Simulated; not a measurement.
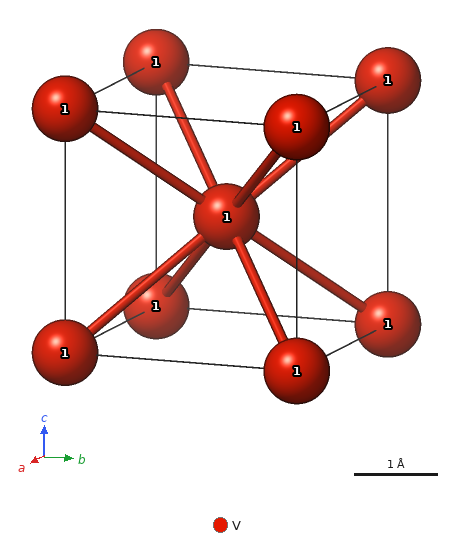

The structure as given in the input (ball-and-stick view of the cell 2 times as large as that of the calculation, set on its symmetry axes, seen slightly off an axis; atoms are numbered from 1 in the order of the input). An atom can appear more than once, as a periodic image. Near neighbours in the periodic cell (some may lie outside the picture): V has 8 V at 2.62 Å.

Single-point calculation of V

The run: single-point calculation of V (1 atom in the cell). Method and program: DFT LDA, scalar-relativistic, plane waves, PAW, no spin polarisation.

It belongs to a series of runs on one base structure; here: states of the whole zone by energy, transport at constant relaxation time. Figures and captions count atoms from 1; the log counts them from 0 in places.

Log:
```
Engine: dft, aarch64-unknown-linux-gnu
Pseudopotentials: kind: paw
Pseudopotential: V, paw, valence charge 13, recommended cutoff 420 eV (normal), V.paw
Functional definition: SPW92
  exchange = slater_x
  correlation = pw_c
Crystal: 1 atoms, lattice volume = 13.772 Å³
Basis set: ecut = 420 eV, 249 PW (Γ)
Bands: 11, of which v1, the nominal top of the filled ones, is band 7 counted from 1 (6 counted from 0)
Symmetry: 48 space group operations
Space group: Im-3m (ITA 229), of the structure as read, at distance tolerance 2.4e-5 Å
k-points: 145 of 4096
Non-local potential: V, projectors of the file, l = 0: 3, l = 1: 2, l = 2: 3, l = 3: 1
PAW form: soft (Blöchl's): semilocal exchange-correlation on the pseudo side does not see the compensation charge
PAW frozen core: V, regenerated for the run's functional, and the local potential with it (the file was generated under x = pbe(κ = 0.804, μ = 0.2195149727645171), c = pbe(β = 0.06672455060314922))
PAW one-centre angular grid: V, 590 points (default); XC on 64 Gauss nodes
Initial density: superposition of atomic densities (neutral atoms: chi_scale 0, normalization atom), corrected by the library's trained network
Initial wavefunctions: pseudopotential atomic-orbital guess
Functional: x = slater, c = lda
SCF iter   1: F=—  HF=-2860.385542 eV  |F-HF|=—  |Δ(HF+E_count)|=         —  Δρ=7.94e-3  dr2=2.66e-3  ethr=1.77e-3  ⟨swp⟩=4.0  Hψ=7917  notcnv=0
preconditioner: auto → none  [metal: Δε(μ)=0.017 eV  Ē_g=6.586 eV  σ=0.050 eV  W_gap=0.19  n_scr=0 (ndim 8)  ℏωp=22.4 eV  f_vac=0.000  D(μ)=2.54/eV (n_scr^D=42)]
SCF iter   2: F=—  HF=-2860.384977 eV  |F-HF|=—  |Δ(HF+E_count)|=   5.65e-4  Δρ=3.28e-3  dr2=3.58e-4  ethr=2.05e-5  ⟨swp⟩=1.0  Hψ=2760  notcnv=0
SCF iter   3: F=—  HF=-2860.384959 eV  |F-HF|=—  |Δ(HF+E_count)|=   1.75e-5  Δρ=4.77e-4  dr2=8.21e-6  ethr=2.76e-6  ⟨swp⟩=1.0  Hψ=1543  notcnv=0
SCF iter   4: F=—  HF=-2860.384958 eV  |F-HF|=—  |Δ(HF+E_count)|=   1.65e-6  Δρ=1.71e-5  dr2=1.28e-8  ethr=6.31e-8  ⟨swp⟩=1.0  Hψ=1543  notcnv=0
iter 5 did not close the SCF: its close was put off for the readings that it lacked (scf_convergence_deferred on its scf_iter line)
SCF iter   5: F=-2860.384958 eV  HF=-2860.384958 eV  |F-HF|=7.59e-11  |Δ(HF+E_count)|=   1.07e-8  Δρ=1.67e-6  dr2=2.23e-10  ethr=9.87e-11  ⟨swp⟩=2.2  Hψ=2414  notcnv=0
SCF iter   6: F=-2860.384958 eV  HF=-2860.384958 eV  |F-HF|=1.82e-12  |Δ(HF+E_count)|=  2.18e-11  Δρ=1.19e-7  dr2=8.26e-13  ethr=1.71e-12  ⟨swp⟩=1.7  Hψ=4459  notcnv=0
SCF 1 converged in 6 iterations: F = -2860.384958 eV  dr2 = 8.26e-13
  greatest PAW one-centre occupation: 1.000 electrons in one spin orbital (limit 2), on the V atom at site 0 (counted from 0), in its partial waves of l = 0
```

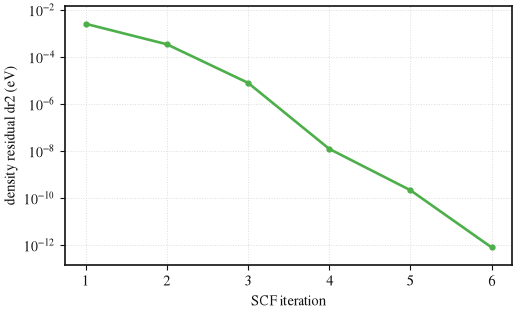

Convergence of the self-consistent field: density residual dr2 against the SCF iteration. The residual falls at every step.

```
NSCF: frozen V_eff on 8 k-points
SCF converged after 6 iterations
Free energy (F): -2860.384958 eV
Harris-Foulkes:  -2860.384958 eV  (|F-HF|=1.82e-12)
Internal energy: -2860.381743 eV  (E = F + TS)
E sigma→0 (E₀):  -2860.383350 eV
Entropy (-TS):   -0.003215 eV (-3.215 meV/atom)
Fermi energy:    15.765809 eV
--- Per-component energies (eV) ---
  E_band       = -151.422577
  E_kinetic    = 335.489403
  E_local      = -913.942737  (includes V_loc(G=0)·N_el)
  E_nonlocal   = -40.939281
  E_hartree    = 415.382133
  E_xc         = -129.105415
  E_vxc        = -164.578645  (∫ρ·V_xc dr)
  E_paw        = -1061.350437  (= ΣΔE_a)
  E_vpaw       = -198.215859  (= ΣTr[D̂ρ^β])
  E_aug_tail   = 0.000252  (compensation charges beyond the density's cutoff)
  E_ewald      = -1466.261811
  E_core_change = 0.346150  (= ΣΔE_core)
  E_smearing   = -0.003215  (= −TS)
  E_closure    = 0.000000  (closes the sum)
  Σ components = -2860.384958   (vs F -2860.384958, Δ=0.00e0)
--- Forces (eV/Å), atoms counted from 1 ---
  atom   1  V      0.00000000    -0.00000000     0.00000000
  max |Σ_I F_I| component: 1.73e-31 eV/Å
--- Stress (GPa, compression-positive) ---
      -16.521962      -0.000000       0.000000
        0.000000     -16.521962       0.000000
        0.000000       0.000000     -16.521962
  P = ⅓ Tr σ = -16.5220 GPa (-165.220 kbar)
--- Band table (eV; the first three rows and the last of 145) ---
  k-point 0: bands = ["-47.3396", "-20.9834", "-20.9834", "-20.9834", "9.2959", "16.1551", "16.1551", "16.1551", "18.0962", "18.0962", "36.2196"]
  k-point 1: bands = ["-47.3326", "-21.0177", "-20.9940", "-20.9837", "9.4507", "16.0902", "16.1420", "16.2655", "18.0219", "18.1004", "35.9061"]
  k-point 2: bands = ["-47.3123", "-21.1147", "-21.0238", "-20.9843", "9.8992", "15.9094", "16.0774", "16.5880", "17.8627", "18.1163", "34.9872"]
  k-point 144: bands = ["-47.0201", "-21.5745", "-21.5745", "-21.5745", "12.8593", "12.8593", "19.4012", "19.4012", "19.4012", "25.7810", "25.7810"]
```

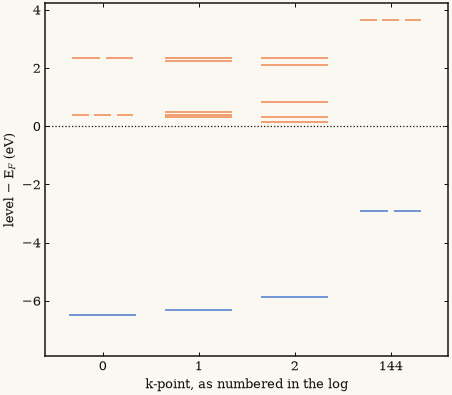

Kohn–Sham levels near the Fermi level (dotted) at the few k-points that the log prints; levels within 0.02 eV of each other stand side by side. The system is metallic on the full mesh.

This output came from the following input.

Input:
```yaml
crystal:
  lattice:
    - [-1.5099998538, 1.5099998538, 1.5099998538]
    - [1.5099998538, -1.5099998538, 1.5099998538]
    - [1.5099998538, 1.5099998538, -1.5099998538]
  atoms:
    - { symbol: V, position: [0.0, 0.0, 0.0] }
basis:
  ecutwfc: 420
  ecutrho_ratio: 4
kpoints:
  mp_grid: { grid: [16, 16, 16] }
hamiltonian:
  xc: lda
scf:
  occupations: { method: gaussian, width: 0.05 }
output:
  forces: true
  stress: true
  eigenvalues: true
  states_by_energy: { minimum_broadening: 0.025 }
```

Launched with:
```bash
dft run input.yaml --threads 4 --pin off --max-ram 9216MiB --backend cpu --events-out ev --progress --plain --runs-dir out
```

Results in brief:

| quantity | value |
| --- | --- |
| outcome | converged |
| space group (tolerance 0.01 Å) | Im-3m (229) |
| electrons treated | 13 |
| free energy | −2860.3850 eV |
| Fermi energy | 15.766 eV |
| gap on the k-point mesh | none (metallic) |
| pressure | −16.52 GPa |
| largest force (length of the vector) | under 0.001 eV/Å |
| hardware | 4 threads of Arm Neoverse V1, 112 GiB of memory available, shared host |
| wall time | 38 s (CPU time 2.4 min) |
| peak memory | 0.9 GiB |

Remarks:

The run has no spin polarisation, so a magnetic state may lie lower. The cell is under a tension of 16.5 GPa at this level, so it is not at its equilibrium volume.
